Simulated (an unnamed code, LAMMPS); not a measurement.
**What do other settings change for liquid Al9Ni at 1795 K (100 atoms)?**

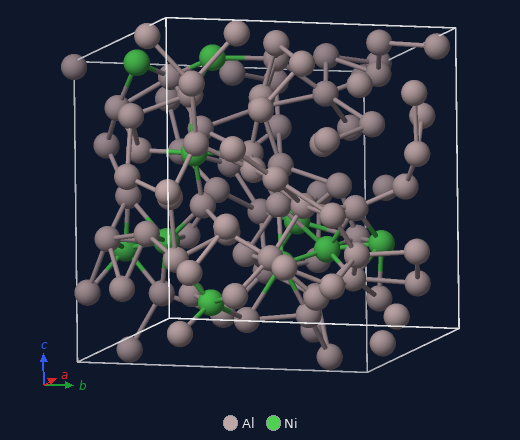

The cell (aluminium light grey, nickel green). Bonds to atoms that aren't drawn are left out. Some periodic images of atoms are drawn too.

Density of this cell: 2.65 g/cm³. The cell holds 100 atoms: 90 Al and 10 Ni. Cell: a = 12.363 Å, b = 12.363 Å, c = 12.363 Å, α = 90.0°, β = 90.0°, γ = 90.0°. 100 atoms (90 Al, 10 Ni) placed at random at 2.65 g/cm³, melted at 2295 K for 20 ps at fixed volume with the EAM Ni-Al-H potential (Angelo, Moody and Baskes, Modell. Simul. Mater. Sci. Eng. 3, 289 (1995)). Snapshot at the end of a hold of 20 ps at 1795 K and fixed volume.

Geometry: as in the input.

Reference run: Kohn-Sham DFT, PBE, PAW (set soft_2), plane waves (unnamed code), cutoff 420 eV, k-mesh 2×2×2, methfessel-paxton smearing of 0.15 eV, spin polarised, started with 10 parallel moments, ending at 0.0 μB in the cell.

| Quantity | Value |
| --- | --- |
| r.m.s. force component | 1.008 eV/Å |
| pressure | 1.057 GPa |
| spacing of highest filled and lowest empty level | 0.02 eV |
| SCF cycles | 36 |
| time | 17 min on 8 threads of Arm Neoverse N1, shared host |

**Question.** The same geometry is run again with each of these changes. How far do the results move, and how long does each run take?
- cutoff 600 eV
- Γ point alone
- support functions medium

Differences are against the plane-wave reference (Kohn-Sham DFT, PBE, PAW (set soft_2), plane waves), whose r.m.s. force component is 1.01 eV/Å. Energies are set beside the reference only for runs with its functional, potentials and electron count. The program adds a Pulay correction for the finite basis to its stress, so pressure follows the cutoff otherwise than in a code without one. Times are for 8 threads of Arm Neoverse N1, shared host. The reference's time includes the DOS and grids, which some other runs skip.

| run | Δ force, r.m.s. (meV/Å) | share of r.m.s. force (%) | Δ energy (meV/atom) | Δ pressure (GPa) | cycles | time | host memory (GiB) |
| --- | --- | --- | --- | --- | --- | --- | --- |
| reference | - | - | - | - | 36 | 17 min | 12 |
| cutoff 600 eV | 0.193 | 0.0191 | -0.576 | -0.0019 | 34 | 23 min | 12 |
| Γ point alone | 115 | 11.4 | 59.9 | 0.571 | 38 | 1.8 min | 3.6 |
| support functions medium | 0.344 | 0.0342 | -0.768 | -9.0e-4 | 30 | 7.8 min | 3.4 |

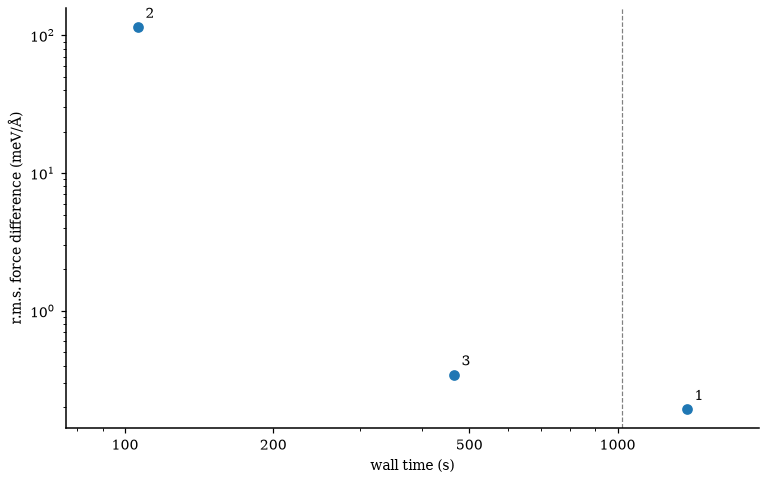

Force difference from the reference against wall time; the dashed line marks the reference's time. Points: 1 cutoff 600 eV; 2 Γ point alone; 3 support functions medium.

Among numerical settings the force difference runs from 0.19 meV/Å (cutoff 600 eV) to 115 meV/Å (Γ point alone). Differences between support functions and plane waves include what basis error the plane-wave run still has. In the spin-polarised runs the search for a state of lower energy was switched off. The run was spin polarised, started with 10 parallel moments, ending at 0.0 μB in the cell; the starting moments vanished.

[Hosts, paths, dates, database ids (printed as entryN), source tags and the programs' standing remarks are cut or masked in the printed files.]
